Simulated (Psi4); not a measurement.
**BNH3 (SMILES B[NH]) at UTPSSh/def2-TZVPP**

What is the vertical doublet–quartet gap of BNH3 at UTPSSh/def2-TZVPP? 

The calculation is run with Psi4 1.11.

1 further run of the same task is left out (it didn't finish).

## 1. Starting point

BNH3: 5 atoms, total charge 0, spin state doublet. As SMILES, `B[NH]`. Geometry: relaxed at PBE0-D4/def2-TZVP.

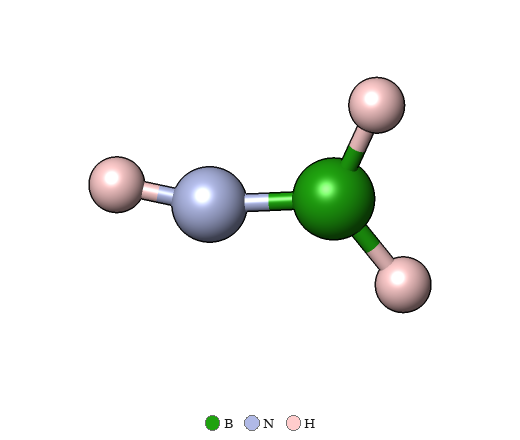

The structure, seen from a chosen angle (boron green, nitrogen light blue, hydrogen pink).

## 2. Energy and forces at UTPSSh/def2-TZVPP

job.dat reads:

```
memory 1600 mb

molecule m {
  0 2
  B
  N 1 R2
  H 1 R3 2 A3
  H 1 R4 3 A4 2 D4
  H 2 R5 1 A5 4 D5

  R2 = 1.328668
  R3 = 1.210262
  A3 = 118.81381
  R4 = 1.203621
  A4 = 119.94922
  D4 = 179.99546
  R5 = 0.999182
  A5 = 163.93826
  D5 = 179.85312
  symmetry c1
}

set {
  basis                def2-TZVPP
  reference            uks
  puream               true
  e_convergence        1e-09
  d_convergence        1e-08
  scf_type             pk
  dft_radial_points    99
  dft_spherical_points 590
  maxiter              200
}

e_tot, wfn = gradient('tpssh', return_wfn=True)
print_variables()
```

Command:

```bash
$ psi4 -i job.dat -o job.out -n 1
```

job.out:

```text
Psi4 1.11 release

gradient() will perform analytic gradient computation.

   => Loading Basis Set <=

    Name: DEF2-TZVPP
    Role: ORBITAL
    Keyword: BASIS

         ---------------------------------------------------------
                                   SCF
                              UKS Reference
                        1 Threads,   1525 MiB Core
         ---------------------------------------------------------

  ==> Geometry <==

    Molecular point group: c1
    Full point group: C1

    Geometry (in Angstrom), charge = 0, multiplicity = 2:

       Center              X                  Y                   Z               Mass
    ------------   -----------------  -----------------  -----------------  -----------------
         B           -0.000023302826    -0.011062335285    -0.702502862189    11.009305360000
         N           -0.000023302826    -0.011062335285     0.626165137811    14.003074004430
         H           -0.000023302826     1.049357777031    -1.285806637283     1.007825032230
         H           -0.000105940028    -1.040194188043    -1.326675221760     1.007825032230
         H            0.000707576497     0.265383398800     1.586343189552     1.007825032230

  Running in c1 symmetry.

  Rotational constants: A =      7.45641  B =      0.99671  C =      0.87919 [cm^-1]
  Rotational constants: A = 223537.46589  B =  29880.60868  C =  26357.37738 [MHz]
  Nuclear repulsion =   27.148139970982687

  Charge       = 0
  Multiplicity = 2
  Electrons    = 15
  Nalpha       = 8
  Nbeta        = 7

  ==> Algorithm <==

  SCF Algorithm Type is PK.
  DIIS enabled.
  MOM disabled.
  Fractional occupation disabled.
  Guess Type is SAD.
  Energy threshold   = 1.00e-09
  Density threshold  = 1.00e-08
  Integral threshold = 1.00e-12

  ==> Primary Basis <==

  Basis Set: DEF2-TZVPP
    Blend: DEF2-TZVPP
    Number of shells: 40
    Number of basis functions: 104
    Number of Cartesian functions: 117
    Spherical Harmonics?: true
    Max angular momentum: 3

  ==> DFT Potential <==

   => LibXC <=

    Version 7.1.2

   => Composite Functional: TPSSH <=

    TPSSh Hyb-GGA Exchange-Correlation Functional

    Deriv               =              1
    GGA                 =           TRUE
    Meta                =           TRUE

    Exchange Hybrid     =           TRUE
    MP2 Hybrid          =          FALSE

   => Exchange Functionals <=

    0.9000   Tao, Perdew, Staroverov & Scuseria

   => Exact (HF) Exchange <=

    0.1000               HF

   => Correlation Functionals <=

    1.0000   Tao, Perdew, Staroverov & Scuseria

   => LibXC Density Thresholds  <==

    XC_HYB_MGGA_XC_TPSSH:  1.00E-15

   => Molecular Quadrature <=

    Radial Scheme          =       TREUTLER
    Pruning Scheme         =           NONE
    Nuclear Scheme         =       TREUTLER

    Blocking Scheme        =         OCTREE
    BS radius alpha        =              1
    Pruning alpha          =              1
    Radial Points          =             99
    Spherical Points       =            590
    Total Points           =         281782
    Total Blocks           =           2086
    Max Points             =            256
    Max Functions          =            104
    Weights Tolerance      =       1.00E-15

  ==> Integral Setup <==

  Using in-core PK algorithm.
   Calculation information:
      Number of atoms:                   5
      Number of AO shells:              40
      Number of primitives:             64
      Number of atomic orbitals:       117
      Number of basis functions:       104

      Integral cutoff                 1.00e-12
      Number of threads:                 1

  Performing in-core PK
  Using 29817060 doubles for integral storage.
  We computed 334254 shell quartets total.
  Whereas there are 336610 unique shell quartets.

  ==> DiskJK: Disk-Based J/K Matrices <==

    J tasked:                  Yes
    K tasked:                  Yes
    wK tasked:                  No
    Memory [MiB]:              892
    Schwarz Cutoff:          1E-12

  Cached 12.5% of DFT collocation blocks in 0.235 [GiB].

  Minimum eigenvalue in the overlap matrix is 3.1975752941E-04.
  Reciprocal condition number of the overlap matrix is 4.9990902184E-05.
    Using symmetric orthogonalization.

  ==> Pre-Iterations <==

  SCF Guess: Superposition of Atomic Densities via on-the-fly atomic UHF (no occupation information).

   -------------------------
    Irrep   Nso     Nmo
   -------------------------
     A        104     104
   -------------------------
    Total     104     104
   -------------------------

  ==> Iterations <==

                        Total Energy        Delta E     RMS |[F,P]|

   @UKS iter SAD:   -80.74501330959902   -8.07450e+01   0.00000e+00
   @UKS iter   1:   -81.14002109543063   -3.95008e-01   7.07430e-03 DIIS/ADIIS
   @UKS iter   2:   -80.61126321110751    5.28758e-01   1.11394e-02 DIIS/ADIIS
   @UKS iter   3:   -81.35925656866124   -7.47993e-01   2.19039e-03 DIIS/ADIIS
   @UKS iter   4:   -81.38802849745528   -2.87719e-02   9.72177e-04 DIIS/ADIIS
   @UKS iter   5:   -81.39379294864341   -5.76445e-03   2.04625e-04 DIIS/ADIIS
   @UKS iter   6:   -81.39410364652777   -3.10698e-04   4.28095e-05 DIIS
   @UKS iter   7:   -81.39412542598045   -2.17795e-05   9.26401e-06 DIIS
   @UKS iter   8:   -81.39412669894261   -1.27296e-06   2.54459e-06 DIIS
   @UKS iter   9:   -81.39412680445477   -1.05512e-07   1.05029e-06 DIIS
   @UKS iter  10:   -81.39412681901656   -1.45618e-08   2.56811e-07 DIIS
   @UKS iter  11:   -81.39412682010519   -1.08862e-09   6.90368e-08 DIIS
   @UKS iter  12:   -81.39412682021475   -1.09566e-10   2.61425e-08 DIIS
   @UKS iter  13:   -81.39412682022558   -1.08287e-11   3.97006e-09 DIIS
  Energy and wave function converged.

  ==> Post-Iterations <==

   Electrons on quadrature grid:
      Nalpha   =    8.0000000014 ; deviation = 1.434e-09
      Nbeta    =    7.0000000001 ; deviation = 1.237e-10
      Ntotal   =   15.0000000016 ; deviation = 1.558e-09

   @Spin Contamination Metric:   8.239261943E-03
   @S^2 Expected:                7.500000000E-01
   @S^2 Observed:                7.582392619E-01
   @S   Expected:                5.000000000E-01
   @S   Observed:                5.000000000E-01

    Orbital Energies [Eh]
    ---------------------

    Alpha Occupied:

       1A    -14.279482     2A     -6.685019     3A     -0.844357
       4A     -0.552525     5A     -0.415834     6A     -0.391498
       7A     -0.302963     8A     -0.263375

    Alpha Virtual:

       9A     -0.005618    10A      0.033610    11A      0.080176
      12A      0.096724    13A      0.108388    14A      0.143346
      15A      0.154672    16A      0.201703    17A      0.287050
      18A      0.333885    19A      0.369638    20A      0.383413
      21A      0.402225    22A      0.431441    23A      0.461531
      24A      0.507536    25A      0.509305    26A      0.575366
      27A      0.643263    28A      0.671952    29A      0.732464
      30A      0.788093    31A      0.810815    32A      0.814753
      33A      0.879085    34A      0.879340    35A      0.943843
      36A      0.985979    37A      1.051125    38A      1.118287
      39A      1.202390    40A      1.248151    41A      1.269475
      42A      1.335139    43A      1.391242    44A      1.410000
      45A      1.416792    46A      1.604544    47A      1.779774
      48A      1.830113    49A      1.893346    50A      1.974630
      51A      1.984267    52A      2.016771    53A      2.035708
      54A      2.049685    55A      2.099336    56A      2.138894
      57A      2.272897    58A      2.276500    59A      2.417779
      60A      2.529190    61A      2.545642    62A      2.548095
      63A      2.912347    64A      2.972681    65A      3.111221
      66A      3.167620    67A      3.284795    68A      3.333431
      69A      3.428410    70A      3.578476    71A      3.670210
      72A      3.711865    73A      3.747614    74A      3.835162
      75A      3.869576    76A      3.948671    77A      3.976484
      78A      4.011539    79A      4.011899    80A      4.047343
      81A      4.075989    82A      4.169743    83A      4.206998
      84A      4.274481    85A      4.420350    86A      4.453809
      87A      4.473473    88A      4.550803    89A      4.587121
      90A      4.605669    91A      4.651612    92A      4.739019
      93A      4.790078    94A      4.832404    95A      4.854751
      96A      4.965322    97A      5.276520    98A      5.590462
      99A      5.908444   100A      6.067831   101A      6.133708
     102A      6.787392   103A     15.856593   104A     32.439003

    Beta Occupied:

       1A    -14.260531     2A     -6.686790     3A     -0.799348
       4A     -0.544801     5A     -0.398022     6A     -0.346719
       7A     -0.286294

    Beta Virtual:

       8A     -0.134729     9A     -0.002250    10A      0.041096
      11A      0.082418    12A      0.101101    13A      0.112127
      14A      0.149402    15A      0.152892    16A      0.218898
      17A      0.300525    18A      0.350867    19A      0.374037
      20A      0.392023    21A      0.409121    22A      0.438588
      23A      0.476906    24A      0.510491    25A      0.545016
      26A      0.586022    27A      0.649762    28A      0.676033
      29A      0.745061    30A      0.794803    31A      0.824131
      32A      0.826613    33A      0.888543    34A      0.892502
      35A      0.954289    36A      0.986405    37A      1.061337
      38A      1.148073    39A      1.218988    40A      1.280711
      41A      1.289640    42A      1.346931    43A      1.402112
      44A      1.424176    45A      1.435438    46A      1.629581
      47A      1.778789    48A      1.842790    49A      1.901887
      50A      1.977956    51A      1.992636    52A      2.023341
      53A      2.055707    54A      2.061908    55A      2.108902
      56A      2.174088    57A      2.276482    58A      2.319557
      59A      2.444437    60A      2.545955    61A      2.558957
      62A      2.571488    63A      2.943211    64A      3.002391
      65A      3.130300    66A      3.183522    67A      3.313565
      68A      3.356661    69A      3.446524    70A      3.596611
      71A      3.684875    72A      3.740896    73A      3.771341
      74A      3.867832    75A      3.910294    76A      3.993881
      77A      3.998504    78A      4.030654    79A      4.033936
      80A      4.074547    81A      4.094838    82A      4.192226
      83A      4.225884    84A      4.301104    85A      4.442480
      86A      4.490298    87A      4.500813    88A      4.621621
      89A      4.626773    90A      4.655702    91A      4.692158
      92A      4.761328    93A      4.831859    94A      4.867213
      95A      4.880544    96A      4.997922    97A      5.307008
      98A      5.635565    99A      5.957058   100A      6.123658
     101A      6.198056   102A      6.860620   103A     15.855125
     104A     32.465318

    Final Occupation by Irrep:
              A
    DOCC [     7 ]
    SOCC [     1 ]
    NA   [     8 ]
    NB   [     7 ]

  @UKS Final Energy:   -81.39412682022558

   => Energetics <=

    Nuclear Repulsion Energy =             27.1481399709826867
    One-Electron Energy =                -162.5348835163590024
    Two-Electron Energy =                  64.9101523150800404
    DFT Exchange-Correlation Energy =     -10.9175355899293169
    Empirical Dispersion Energy =           0.0000000000000000
    VV10 Nonlocal Energy =                  0.0000000000000000
    Total Energy =                        -81.3941268202255799

  UHF NO Occupations:
  HONO-2 :    6  A 1.9986570
  HONO-1 :    7  A 1.9985662
  HONO-0 :    8  A 1.0000000
  LUNO+0 :    9  A 0.0014338
  LUNO+1 :   10  A 0.0013430
  LUNO+2 :   11  A 0.0008574
  LUNO+3 :   12  A 0.0003635

Computation Completed

Properties will be evaluated at   0.000000,   0.000000,   0.000000 [a0]

Properties computed using the SCF density matrix

 Multipole Moments:

 ------------------------------------------------------------------------------------
     Multipole            Electronic (a.u.)      Nuclear  (a.u.)        Total (a.u.)
 ------------------------------------------------------------------------------------

 L = 1.  Multiply by 2.5417464519 to convert [e a0] to [Debye]
 Dipole X            :         -0.0000482            0.0005645            0.0005162
 Dipole Y            :         -0.1205814            0.2679612            0.1473798
 Dipole Z            :          0.8180119           -0.2938468            0.5241651
 Magnitude           :                                                    0.5444907

 ------------------------------------------------------------------------------------

	total time  =        155 seconds =       2.58 minutes

         ------------------------------------------------------------
                                   SCF GRAD
         ------------------------------------------------------------

  ==> Geometry <==

    Molecular point group: c1
    Full point group: C1

    Geometry (in Angstrom), charge = 0, multiplicity = 2:

       Center              X                  Y                   Z               Mass
    ------------   -----------------  -----------------  -----------------  -----------------
         B           -0.000023302826    -0.011062335285    -0.702502862189    11.009305360000
         N           -0.000023302826    -0.011062335285     0.626165137811    14.003074004430
         H           -0.000023302826     1.049357777031    -1.285806637283     1.007825032230
         H           -0.000105940028    -1.040194188043    -1.326675221760     1.007825032230
         H            0.000707576497     0.265383398800     1.586343189552     1.007825032230

  Nuclear repulsion =   27.148139970982687

  ==> Basis Set <==

  Basis Set: DEF2-TZVPP
    Blend: DEF2-TZVPP
    Number of shells: 40
    Number of basis functions: 104
    Number of Cartesian functions: 117
    Spherical Harmonics?: true
    Max angular momentum: 3

  ==> DirectJKGrad: Integral-Direct SCF Gradients <==

    Gradient:                    1
    J tasked:                  Yes
    K tasked:                  Yes
    wK tasked:                  No
    Integrals threads:           1
    Schwarz Cutoff:          1E-12

  ==> DFT Potential <==

   => LibXC <=

    Version 7.1.2

   => Composite Functional: TPSSH <=

    TPSSh Hyb-GGA Exchange-Correlation Functional

    Deriv               =              1
    GGA                 =           TRUE
    Meta                =           TRUE

    Exchange Hybrid     =           TRUE
    MP2 Hybrid          =          FALSE

   => Exchange Functionals <=

    0.9000   Tao, Perdew, Staroverov & Scuseria

   => Exact (HF) Exchange <=

    0.1000               HF

   => Correlation Functionals <=

    1.0000   Tao, Perdew, Staroverov & Scuseria

   => LibXC Density Thresholds  <==

    XC_HYB_MGGA_XC_TPSSH:  1.00E-15

   => Molecular Quadrature <=

    Radial Scheme          =       TREUTLER
    Pruning Scheme         =           NONE
    Nuclear Scheme         =       TREUTLER

    Blocking Scheme        =         OCTREE
    BS radius alpha        =              1
    Pruning alpha          =              1
    Radial Points          =             99
    Spherical Points       =            590
    Total Points           =         281782
    Total Blocks           =           2086
    Max Points             =            256
    Max Functions          =            104
    Weights Tolerance      =       1.00E-15

  -Total Gradient:
     Atom            X                  Y                   Z
    ------   -----------------  -----------------  -----------------
       1       -0.000003942109     0.000387650072     0.006027483572
       2       -0.000000519919     0.000350936666    -0.003468281367
       3        0.000001623139     0.000928156484    -0.000330561781
       4        0.000002099942    -0.001211284748    -0.000463096619
       5        0.000000747755    -0.000455630896    -0.001766007558

	total time  =         26 seconds =       0.43 minutes

  Variable Map:
  ----------------------------------------------------------------------------
  "CURRENT ENERGY"              =>     -81.394126820226
  "CURRENT REFERENCE ENERGY"    =>     -81.394126820226
  "DD SOLVATION ENERGY"         =>       0.000000000000
  "DFT FUNCTIONAL TOTAL ENERGY" =>     -81.394126820226
  "DFT TOTAL ENERGY"            =>     -81.394126820226
  "DFT VV10 ENERGY"             =>       0.000000000000
  "DFT XC ENERGY"               =>     -10.917535589929
  "GRID ELECTRONS ALPHA"        =>       8.000000001434
  "GRID ELECTRONS BETA"         =>       7.000000000124
  "GRID ELECTRONS TOTAL"        =>      15.000000001558
  "NUCLEAR REPULSION ENERGY"    =>      27.148139970983
  "ONE-ELECTRON ENERGY"         =>    -162.534883516359
  "PCM POLARIZATION ENERGY"     =>       0.000000000000
  "PE ENERGY"                   =>       0.000000000000
  "SCF ITERATION ENERGY"        =>     -81.394126820226
  "SCF ITERATIONS"              =>      13.000000000000
  "SCF TOTAL ENERGY"            =>     -81.394126820226
  "TWO-ELECTRON ENERGY"         =>      64.910152315080
  "XC GRID RADIAL POINTS"       =>      99.000000000000
  "XC GRID SPHERICAL POINTS"    =>     590.000000000000
  "XC GRID TOTAL POINTS"        =>  281782.000000000000

  Array Variable Map:
  ----------------------------------------------------------------------------
  "CURRENT DIPOLE"              =>       0.000516223134 ... 0.524165142105 1 by 3
  "CURRENT GRADIENT"            =>      -0.000003942109 ... -0.001766007558 5 by 3
  "DFT TOTAL GRADIENT"          =>      -0.000003942109 ... -0.001766007558 5 by 3
  "SCF DIPOLE"                  =>       0.000516223134 ... 0.524165142105 1 by 3
  "SCF TOTAL ENERGIES"          =>     -80.745013309599 ... -81.394126820226 1 by 14
  "SCF TOTAL GRADIENT"          =>      -0.000003942109 ... -0.001766007558 5 by 3

    Psi4 run time: 0:03:01.12
```

Run time: 3.1 min. Hardware: 1 thread of Intel Xeon at 2.50GHz (Skylake/Cascade Lake), shared host; peak memory 0.69 GiB.

(Continued in part 2 of 2.)
